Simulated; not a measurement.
A series of calculations on TiH5O3Cl

### Relaxation

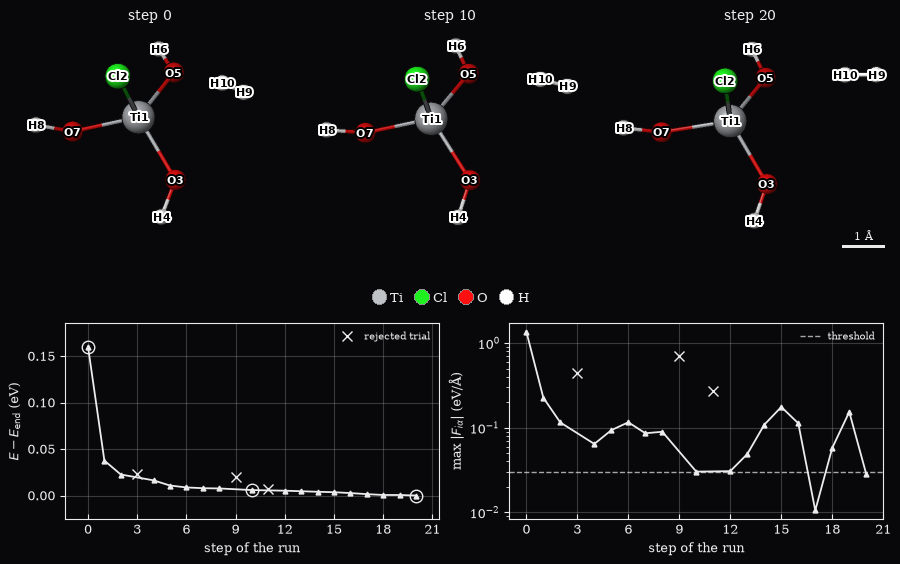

Frames of a relaxation of TiH₅O₃Cl, marked on the history of the run. A ball-and-stick model, seen at a tilt.

The run was meant to prepare an end point of a later path (reaction) calculation, from a guessed geometry; whether the relaxed structure still is that end point isn't judged here.

Method: RKS B3LYP-D4/def2-SVP.

Input
```yaml
crystal:
  periodic: [false, false, false]
  atoms:
    - { symbol: Ti, position_ang: [-0.076352, -0.129752, 0.048235] }
    - { symbol: Cl, position_ang: [-0.166788, -0.253974, 2.379907] }
    - { symbol: O, position_ang: [1.579824, -0.215853, -0.59782] }
    - { symbol: H, position_ang: [2.070887, -0.993088, -0.894214] }
    - { symbol: O, position_ang: [-0.898424, 1.305485, -0.60861] }
    - { symbol: H, position_ang: [-1.808922, 1.385802, -0.921042] }
    - { symbol: O, position_ang: [-0.961708, -1.574404, -0.459206] }
    - { symbol: H, position_ang: [-1.407531, -2.276714, 0.030524] }
    - { symbol: H, position_ang: [1.376189, 2.189579, 1.016261] }
    - { symbol: H, position_ang: [1.131226, 1.825919, 1.585365] }
basis:
  gaussian: { orbitals: def2-SVP }
hamiltonian:
  xc: b3lyp
  dispersion: d4
relax:
  f_tol: 0.03
  max_steps: 50
output:
  orbitals: {}
```

Command:
```bash
dft run input.yaml --threads 4 --pin off --max-ram 5120MiB --backend cpu --events-out ev --progress --plain --runs-dir out
```

Describe the path.

Answer. Over 17 accepted moves (20 points after the start) the energy falls by 0.160 eV. Largest force component: 1.4 eV/Å at the start, 0.028 eV/Å at the end. The line search rejected the trial steps at points 3, 9, 11 of the run, counted from 0. The forces were under the threshold at step 17 (counted from 0), but the run went on from there. H9 moves most after the best rigid fit: 1.24 Å. By element the largest moves are H 1.24 Å, O 0.33 Å, Cl 0.32 Å, Ti 0.30 Å. Among the contacts that change: Ti1–H9 2.903 → 4.372 Å, Ti1–H10 2.765 → 3.776 Å, Ti1–Cl2 2.337 → 2.237 Å, H9–H10 0.718 → 0.762 Å. Bond angles that change, for instance: Ti1–O7–H8 132.8° → 144.8°, Cl2–Ti1–O3 113.3° → 110.1°, Cl2–Ti1–O7 102.9° → 106.0°. From step 0 to 10: H9 moves most (0.66 Å), energy −0.154 eV. From step 10 to 20: H9 moves most (0.65 Å), energy −0.006 eV.

```
step  E − E(0), eV  largest force component, eV/Å      note
   0        0.0000                         1.3679          
   1       -0.1226                         0.2265          
   2       -0.1376                         0.1156          
   3       -0.1371                         0.4501  rejected
   4       -0.1439                         0.0645          
   5       -0.1495                         0.0938          
   6       -0.1515                         0.1163          
   7       -0.1524                         0.0863          
   8       -0.1526                         0.0898          
   9       -0.1399                         0.7038  rejected
  10       -0.1544                         0.0304          
  11       -0.1534                         0.2721  rejected
  12       -0.1550                         0.0308          
  13       -0.1556                         0.0490          
  14       -0.1562                         0.1088          
  15       -0.1567                         0.1764          
  16       -0.1576                         0.1131          
  17       -0.1587                         0.0106          
  18       -0.1596                         0.0579          
  19       -0.1597                         0.1539          
  20       -0.1602                         0.0284
```

Limits of the set-up: the start holds two separate molecules, 2.6 Å apart at their closest, whose relative position is a soft coordinate.

### Relaxation

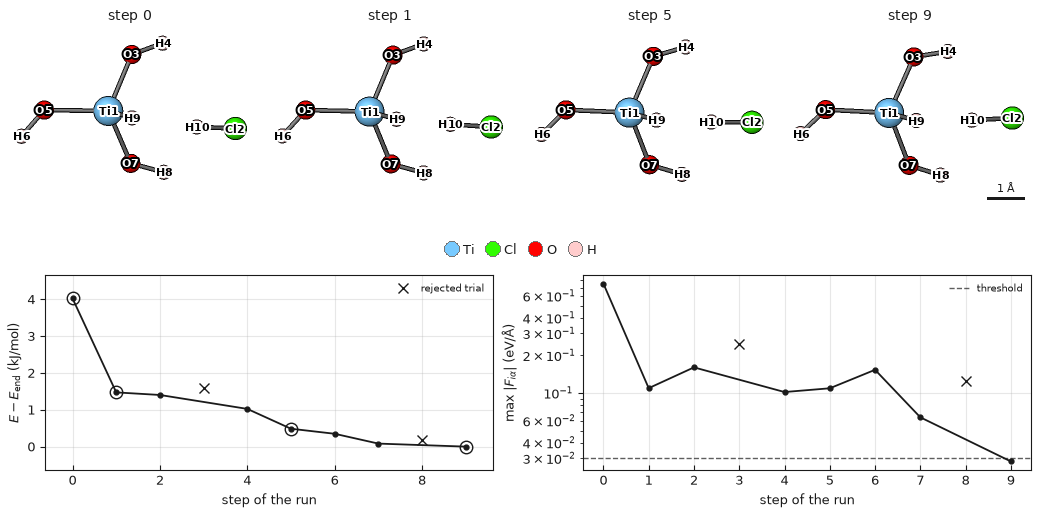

Frames of a relaxation of TiH₅O₃Cl, marked on the history of the run. The picture is a ball-and-stick view, seen face on.

The run was meant to prepare an end point of a later path (reaction) calculation, from a guessed geometry; whether the relaxed structure still is that end point isn't judged here.

Level of theory: RKS B3LYP-D4/def2-SVP. Settings: no spin polarisation; force threshold 0.03 eV/Å; at most 50 steps.

**Describe the path.**

Cl2 moves most after the best rigid fit: 0.31 Å. Largest moves by element: Cl 0.31 Å, H 0.30 Å, O 0.09 Å, Ti 0.06 Å. Near-neighbour distances that change, for instance: Ti1–H10 2.751 → 2.574 Å, Ti1–Cl2 3.574 → 3.447 Å, Ti1–H9 1.705 → 1.729 Å, Cl2–H10 1.344 → 1.332 Å. Bond angles that change, for instance: Ti1–O3–H4 135.3° → 124.6°, Ti1–O7–H8 129.7° → 132.5°, Ti1–O5–H6 129.4° → 131.8°. Over 7 accepted moves (9 points after the start) the energy falls by 4.02 kJ/mol. The largest force component goes from 0.75 to 0.028 eV/Å. The line search rejected the trial steps at points 3, 8 of the run, counted from 0. From step 0 to 1: H10 moves most (0.19 Å), energy −2.55 kJ/mol. From step 1 to 5: Cl2 moves most (0.13 Å), energy −0.99 kJ/mol. From step 5 to 9: H4 moves most (0.15 Å), energy −0.49 kJ/mol.

### Path

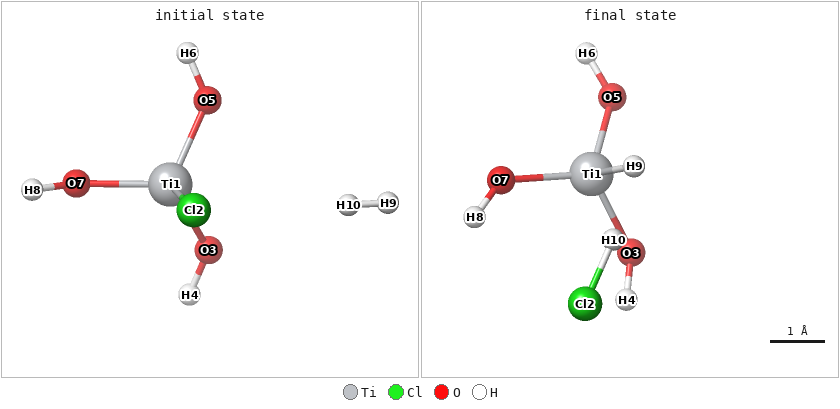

The two relaxed end points of a path for TiH₅O₃Cl, made up at the start of TiH3O3Cl and H2. A ball-and-stick model, seen at a tilt.

All numbers below come from RKS B3LYP-D4/def2-SVP.

Settings: 5 movable images; climbing image; force threshold 0.03 eV/Å; iteration limit 60.

Start:
```xyz
10

Ti   -0.2016   -0.3305   -0.1287
Cl   -0.0817   -0.1160    2.0944
O     1.4342   -0.4272   -0.8242
H     2.0007   -1.1921   -0.9867
O    -1.0192    1.0829   -0.8379
H    -1.9560    1.2426   -1.0092
O    -1.1132   -1.8141   -0.4253
H    -1.5701   -2.5542   -0.0104
H     1.8724    3.0046    1.7922
H     1.4730    2.3668    1.9151
```

End:
```xyz
10

Ti   -0.1845    0.3841   -0.3876
Cl    1.5478   -0.6465    2.4089
O     1.4365   -0.1321   -0.9054
H     2.0448   -0.6594   -0.3655
O    -1.0139    1.3453   -1.6344
H    -1.9503    1.4590   -1.8431
O    -1.1986   -0.8329    0.4074
H    -1.0017   -1.5292    1.0483
H     0.1862    1.4284    0.9394
H     0.9721    0.4464    1.9114
```

### Predict the minimum-energy path and its barrier.

The energy climbs by 1.52 eV to image 5 and then falls by 0.07 eV, so the end point sits at +1.44 eV. Breaking: H9–H10 (0.76 → 1.10 at the top → 1.59 Å), Ti1–Cl2 (2.24 → 2.96 at the top → 3.45 Å). Forming: Cl2–H10 (2.93 → 1.50 at the top → 1.33 Å), Ti1–H9 (4.37 → 1.80 at the top → 1.73 Å). The band is converged. At the top, the vibrational analysis gives one imaginary mode (262i cm⁻¹), as a transition state must have.

Energies of the converged images:

```json
{"image": "0", "path (Å)": "0.00", "E (eV)": "0.000"}
{"image": "1", "path (Å)": "1.25", "E (eV)": "0.000"}
{"image": "2", "path (Å)": "2.50", "E (eV)": "0.012"}
{"image": "3", "path (Å)": "3.74", "E (eV)": "0.257"}
{"image": "4", "path (Å)": "4.99", "E (eV)": "0.760"}
{"image": "5", "path (Å)": "6.23", "E (eV)": "1.517"}
{"image": "6", "path (Å)": "6.97", "E (eV)": "1.445"}
```

The geometry at the top of the path:

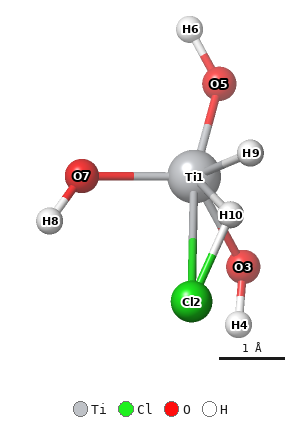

Limits of the set-up: the start holds two separate molecules, 2.9 Å apart at their closest, whose relative position is a soft coordinate.

Wall time of the runs: B3LYP-D4/def2-SVP relaxation (2 runs, 10 atoms), 28 to 55 s each; B3LYP-D4/def2-SVP vibrational analysis, 98 s; B3LYP-D4/def2-SVP path search (10 atoms), 5.7 min. They ran on 4 threads of Arm Neoverse V1. This isn't a like-for-like benchmark. The hosts were shared, and the program was a development build.
